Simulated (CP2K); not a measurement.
**PBE0/TZV2P-MOLOPT-PBE0-GTH (core potential) run of HfH2Cl2O2 (SMILES Cl[Hf](Cl)(O)O)**

What is the energy change on altering one bond length of HfH2Cl2O2 at PBE0/TZV2P-MOLOPT-PBE0-GTH (core potential)? 

The results are computed with CP2K 2026.2.

3 further runs of the same task are left out: 3 that didn't finish.

### 1 The system as given

The species is HfH2Cl2O2 (7 atoms), meant as a singlet with charge 0. SMILES: `Cl[Hf](Cl)(O)O`. The shape is that of a PBE0-D4/def2-TZVP optimisation. This is one conformer, not always the lowest.

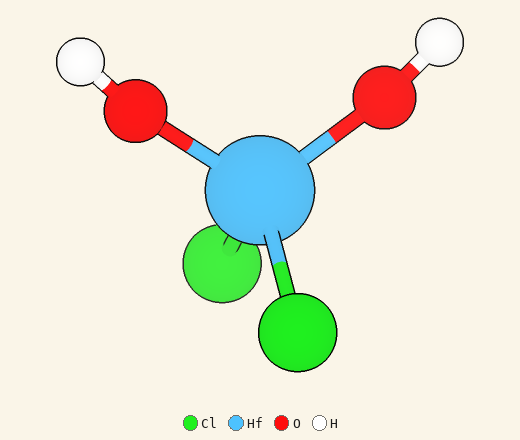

The structure, seen from a chosen angle (chlorine green, hafnium blue, oxygen red, hydrogen white).

### 2 The energy at PBE0/TZV2P-MOLOPT-PBE0-GTH (core potential)

Contents of molecule.inp:

```
&global
    project_name molecule
    run_type ENERGY
    print_level MEDIUM
&end global

&force_eval
    method QUICKSTEP
    &dft
        basis_set_file_name BASIS_MOLOPT_UZH
        basis_set_file_name BASIS_ADMM_UZH
        potential_file_name POTENTIAL_UZH
        charge 0
        multiplicity 1
        &qs
            method GPW
            eps_default 1.0E-10
        &end qs
        ! plane-wave cutoff in Ry
        &mgrid
            cutoff 400
            rel_cutoff 50
            ngrids 4
        &end mgrid
        &poisson
            periodic NONE
            poisson_solver MULTIPOLE
        &end poisson
        ! self-consistent field
        &scf
            scf_guess ATOMIC
            eps_scf 1.0E-06
            max_scf 150
            added_mos 5
            &diagonalization
                algorithm STANDARD
            &end diagonalization
            &mixing
                method DIRECT_P_MIXING
                alpha 0.4
            &end mixing
        &end scf
        ! exchange and correlation
        &xc
            &xc_functional
                &pbe
                    scale_x 0.75
                    scale_c 1.0
                &end pbe
            &end xc_functional
            &hf
                fraction 0.25
                &screening
                    eps_schwarz 1.0E-09
                    screen_on_initial_p F
                &end screening
                &interaction_potential
                    potential_type COULOMB
                &end interaction_potential
                &memory
                    max_memory 1050
                &end memory
            &end hf
        &end xc
        &auxiliary_density_matrix_method
            admm_type ADMMS
            exch_correction_func PBEX
        &end auxiliary_density_matrix_method
        &print
            &moments
                periodic F
                reference COM
                max_moment 1
            &end moments
            &mo ON
                energies T
                occupation_numbers T
                ndigits 6
                &each
                    qs_scf 0
                &end each
                add_last NUMERIC
            &end mo
            &hirshfeld OFF
            &end hirshfeld
        &end print
    &end dft
    ! structure
    &subsys
        ! box in angstrom
        &cell
            abc [angstrom] 10.7 10.5 11.5
            periodic NONE
        &end cell
        &coord
            Cl     3.475465     3.478025     5.678290
            Hf     5.030525     5.249245     5.651780
            Cl     7.224535     4.406125     5.474240
            O      4.674605     6.357785     4.154590
            O      4.876425     6.227115     7.269440
            H      4.474625     7.021975     3.503070
            H      4.766645     6.830695     7.996930
        &end coord
        &kind Cl
            basis_set ORB TZV2P-MOLOPT-PBE0-GTH-q7
            basis_set AUX_FIT admm-tzp-q7
            potential GTH-PBE0-q7
        &end kind
        &kind Hf
            basis_set ORB TZV2P-MOLOPT-PBE0-GTH-q12
            basis_set AUX_FIT admm-tzp-q12
            potential GTH-PBE0-q12
        &end kind
        &kind O
            basis_set ORB TZV2P-MOLOPT-PBE0-GTH-q6
            basis_set AUX_FIT admm-tzp-q6
            potential GTH-PBE0-q6
        &end kind
        &kind H
            basis_set ORB TZV2P-MOLOPT-PBE0-GTH-q1
            basis_set AUX_FIT admm-tzp-q1
            potential GTH-PBE0-q1
        &end kind
    &end subsys
&end force_eval
```

Started as:

```sh
OMP_NUM_THREADS=1 cp2k.psmp -i molecule.inp > molecule.out 2>&1
```

What it wrote:

```text
CP2K| version string:                                       CP2K version 2026.2
[...]
 GLOBAL| Method name                                                        CP2K
[...]
 GLOBAL| Run type                                                         ENERGY
[...]
 DFT| Spin restricted Kohn-Sham (RKS) calculation                            RKS
 DFT| Multiplicity                                                             1
[...]
 DFT| Charge                                                                   0
[...]
 FUNCTIONAL| PBE:
 QS| Method:                                                                 GPW
[...]
 QS| Density cutoff [a.u.]:                                                200.0
[...]
 QS| Relative density cutoff [a.u.]:                                        25.0
[...]
                             - Atoms:                                          7
[...]
                             - Spherical basis functions:                    186
[...]
 Number of electrons:                                                         40
[...]
     1 P_Mix/Diag. 0.40E+00    6.8     2.28071085      -108.6742318549 -1.09E+02
[...]
    16 DIIS/Diag.  0.57E-06    3.5     0.00000084      -112.6928524205 -1.65E-11
  *** SCF run converged in    16 steps ***
[...]
  Overlap energy of the core charge distribution:               0.00000030088231
  Self energy of the core charge distribution:               -224.58665060269303
  Core Hamiltonian energy:                                     55.29243987389342
  Hartree energy:                                              76.20759286066320
  Exchange-correlation energy:                                -15.09280872742878
  Hartree-Fock Exchange energy:                                -4.51342612578933
  Total energy:                                              -112.69285242047224
[...]
                     Mulliken Population Analysis
 #  Atom  Element  Kind  Atomic population                           Net charge
       1     Cl       1          7.449270                             -0.449270
       2     Hf       2         10.173652                              1.826348
       3     Cl       1          7.446037                             -0.446037
       4     O        3          6.630351                             -0.630351
       5     O        3          6.629961                             -0.629961
       6     H        4          0.835298                              0.164702
       7     H        4          0.835430                              0.164570
 # Total charge                             40.000000                 -0.000000
[...]
  Dipole moment [Debye]
    X= -0.9228958E+00 Y=  0.3822398E+01 Z=  0.2291232E+00  Total=      3.9389037
 ENERGY| Total FORCE_EVAL ( QS ) energy [hartree]           -112.692852420472235
[...]
```

Run time: 63 s. Hardware: 1 thread of Arm Neoverse V1, shared host; peak memory 1.2 GiB.

### 3 The distorted shape, same level

Contents of mol.inp:

```
&GLOBAL
   PROJECT_NAME mol
   RUN_TYPE ENERGY
   PRINT_LEVEL MEDIUM
&END GLOBAL

&FORCE_EVAL
   METHOD QS
   &DFT
      BASIS_SET_FILE_NAME BASIS_MOLOPT_UZH
      BASIS_SET_FILE_NAME BASIS_ADMM_UZH
      POTENTIAL_FILE_NAME POTENTIAL_UZH
      &QS
         METHOD GPW
         EPS_DEFAULT 1.0E-10
      &END QS
      &MGRID
         CUTOFF 400
         REL_CUTOFF 50
         NGRIDS 4
      &END MGRID
      &POISSON
         PERIODIC NONE
         POISSON_SOLVER MULTIPOLE
      &END POISSON
      &SCF
         SCF_GUESS ATOMIC
         EPS_SCF 1.0E-06
         MAX_SCF 40
         &OT
            MINIMIZER CG
            PRECONDITIONER FULL_SINGLE_INVERSE
         &END OT
         &OUTER_SCF
            EPS_SCF 1.0E-06
            MAX_SCF 5
         &END OUTER_SCF
      &END SCF
      &XC
         &XC_FUNCTIONAL
            &PBE
               SCALE_X 0.75
               SCALE_C 1.0
            &END PBE
         &END XC_FUNCTIONAL
         &HF
            FRACTION 0.25
            &SCREENING
               EPS_SCHWARZ 1.0E-09
            &END SCREENING
            &MEMORY
               MAX_MEMORY 1050
            &END MEMORY
         &END HF
      &END XC
      &AUXILIARY_DENSITY_MATRIX_METHOD
         ADMM_TYPE ADMMS
         EXCH_CORRECTION_FUNC PBEX
      &END AUXILIARY_DENSITY_MATRIX_METHOD
      &PRINT
         &MOMENTS
            PERIODIC F
            REFERENCE COM
            MAX_MOMENT 1
         &END MOMENTS
         &MO_CUBES
            NLUMO 1
            NHOMO -1
            WRITE_CUBE F
         &END MO_CUBES
         &HIRSHFELD OFF
         &END HIRSHFELD
      &END PRINT
   &END DFT
   &SUBSYS
      &CELL
         ABC 12 12 11.5
         PERIODIC NONE
      &END CELL
      &COORD
         Cl     3.503428     3.519522     5.699498
         Hf     6.302562     6.707748     5.651780
         Cl     8.496572     5.864628     5.474240
         O      5.946642     7.816288     4.154590
         O      6.148462     7.685618     7.269440
         H      5.746662     8.480478     3.503070
         H      6.038682     8.289198     7.996930
      &END COORD
      &KIND Cl
         BASIS_SET ORB TZV2P-MOLOPT-PBE0-GTH-q7
         BASIS_SET AUX_FIT admm-tzp-q7
         POTENTIAL GTH-PBE0-q7
      &END KIND
      &KIND Hf
         BASIS_SET ORB TZV2P-MOLOPT-PBE0-GTH-q12
         BASIS_SET AUX_FIT admm-tzp-q12
         POTENTIAL GTH-PBE0-q12
      &END KIND
      &KIND O
         BASIS_SET ORB TZV2P-MOLOPT-PBE0-GTH-q6
         BASIS_SET AUX_FIT admm-tzp-q6
         POTENTIAL GTH-PBE0-q6
      &END KIND
      &KIND H
         BASIS_SET ORB TZV2P-MOLOPT-PBE0-GTH-q1
         BASIS_SET AUX_FIT admm-tzp-q1
         POTENTIAL GTH-PBE0-q1
      &END KIND
   &END SUBSYS
&END FORCE_EVAL
```

Started as:

```sh
OMP_NUM_THREADS=1 cp2k.psmp -i mol.inp > mol.out 2>&1
```

What it wrote, cut to the lines that bear on the results:

```text
CP2K| version string:                                       CP2K version 2026.2
[...]
 GLOBAL| Method name                                                        CP2K
[...]
 GLOBAL| Run type                                                         ENERGY
[...]
 DFT| Spin restricted Kohn-Sham (RKS) calculation                            RKS
 DFT| Multiplicity                                                             1
[...]
 DFT| Charge                                                                   0
[...]
 FUNCTIONAL| PBE:
 QS| Method:                                                                 GPW
[...]
 QS| Density cutoff [a.u.]:                                                200.0
[...]
 QS| Relative density cutoff [a.u.]:                                        25.0
[...]
                             - Atoms:                                          7
[...]
                             - Spherical basis functions:                    186
[...]
 Number of electrons:                                                         40
[...]
     1 OT CG       0.80E-01    7.5     0.11519129      -109.6041464183 -1.10E+02
[...]
    14 OT CG       0.31E-01    4.7     0.00000095      -112.5382607844 -1.57E-10
  *** SCF run converged in    14 steps ***
[...]
  Overlap energy of the core charge distribution:               0.00000029794818
  Self energy of the core charge distribution:               -224.58665060269303
  Core Hamiltonian energy:                                     54.98254673251297
  Hartree energy:                                              76.52635260594992
  Exchange-correlation energy:                                -14.98602214596170
  Hartree-Fock Exchange energy:                                -4.47448767217975
  Total energy:                                              -112.53826078442343
[...]
                     Mulliken Population Analysis
 #  Atom  Element  Kind  Atomic population                           Net charge
       1     Cl       1          7.609337                             -0.609337
       2     Hf       2         10.221249                              1.778751
       3     Cl       1          7.356444                             -0.356444
[...]
  Dipole moment [Debye]
    X=  0.5491785E+01 Y=  0.1065866E+02 Z=  0.1032217E+00  Total=     11.9907221
[...]
 HOMO - LUMO gap [eV] :    2.242937
 ENERGY| Total FORCE_EVAL ( QS ) energy [hartree]           -112.538260784423429
[...]
```

Run time: 6.8 min. Hardware: 1 thread of Arm Neoverse V1, shared host; peak memory 1.5 GiB.

### 4 Results

At PBE0/TZV2P-MOLOPT-PBE0-GTH (core potential):

| quantity | value |
| --- | --- |
| first shape: total energy | -112.69285 Eh |
| first shape: dipole moment | 3.94 D |
| first shape: HOMO energy | -9.00 eV |
| first shape: LUMO energy | -0.78 eV |
| first shape: HOMO–LUMO gap | 8.22 eV |
| distorted shape: total energy | -112.53826 Eh |
| distorted shape: dipole moment | 11.99 D |
| distorted shape: HOMO energy | -6.07 eV |
| distorted shape: LUMO energy | -3.83 eV |
| distorted shape: HOMO–LUMO gap | 2.24 eV |
| energy change with the Cl1–Hf2 bond stretched from 2.357 to 4.243 Å | 4.207 eV |

**Reading.** One bond (distorted shape) is far stretched, which a spin-restricted single reference describes badly; a broken-symmetry solution may lie lower. With the Cl1–Hf2 bond stretched from 2.357 to 4.243 Å the energy rises by 4.21 eV (406 kJ/mol). A restricted reference can't describe the breaking bond well at this length.
